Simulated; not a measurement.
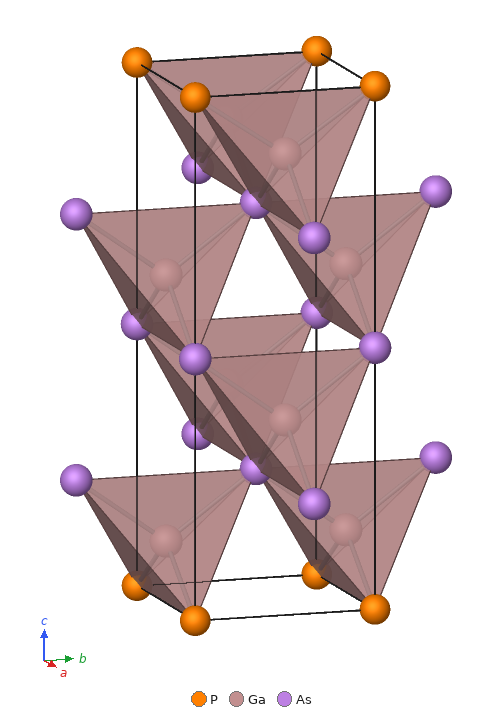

Structure drawing (polyhedral), viewed slightly off an axis. The conventional unit cell is outlined; an atom on or near a face, edge or corner is repeated at each equivalent position. Some atoms of the next cells are drawn as well.

Ga4As3P, space group P-4m2 (No. 115), a = 3.971 Å, b = 3.971 Å, c = 11.210 Å, α = 90.00°, β = 90.00°, γ = 90.00°. The cell started as a structure type filled with these elements by a generator (whether the compound takes this form wasn't checked). Earlier steps of the study, as a rule a relaxation of our own, may have changed the cell and positions, so they can lie some per cent off the listed ones. An electronic-structure calculation with the program was run on it.

This one geometry was computed with an electronic-structure code (DFT, plane waves, PAW) at five levels of theory: HSE06, PBE0, r2SCAN, PBE and PBE with spin-orbit coupling. It was relaxed beforehand with r2SCAN.

Which level gives the highest pressure at this volume, and what does that say about its equilibrium volume?

Highest: PBE (2.7 GPa) and PBE with spin-orbit coupling (2.7 GPa), which points to the largest equilibrium volume. Lowest, with the smallest volume: r2SCAN (0.0 GPa). Levels within 0.5 GPa of each other can't be told apart.

How does the band gap change with the level of theory?

PBE with spin-orbit coupling: a gap of 0.67 eV, direct; PBE: a gap of 0.77 eV, direct; r2SCAN: a gap of 1.27 eV, direct; HSE06: a gap of 1.69 eV, direct; PBE0: a gap of 2.29 eV, direct.

Collect the results in a table.

| level | cutoff (eV) | k-mesh of the run's cell | gap (eV) | pressure (GPa) |
| --- | --- | --- | --- | --- |
| HSE06 | 420 | 4×4×2 | 1.69 | 0.7 |
| PBE0 | 420 | 4×4×2 | 2.29 | 0.5 |
| r2SCAN | 500 | 6×6×2 | 1.27 | 0.0 |
| PBE | 420 | 6×6×2 | 0.77 | 2.7 |
| PBE with spin-orbit coupling | 420 | 6×6×2 | 0.67 | 2.7 |

Gaps are taken on the k-mesh, the band path or extra points of each run.

Run times: 5 timed runs behind this (inputs of 8 atoms) took 5.3 to 61 s of wall time each (median 24 s), on 4 threads of Intel Xeon 6975P-C (Granite Rapids). For example: r2SCAN single point, 5.3 s; PBE band structure, 6.7 s; HSE06 single point, 60 s; PBE0 single point, 61 s. Launch command: `dft run input.yaml --threads 4 --pin off --max-ram 6451MiB --backend cpu --events-out ev --progress --plain --runs-dir out`. Each time covers all that its run computed. The hosts were shared with other jobs. The program was a development build.
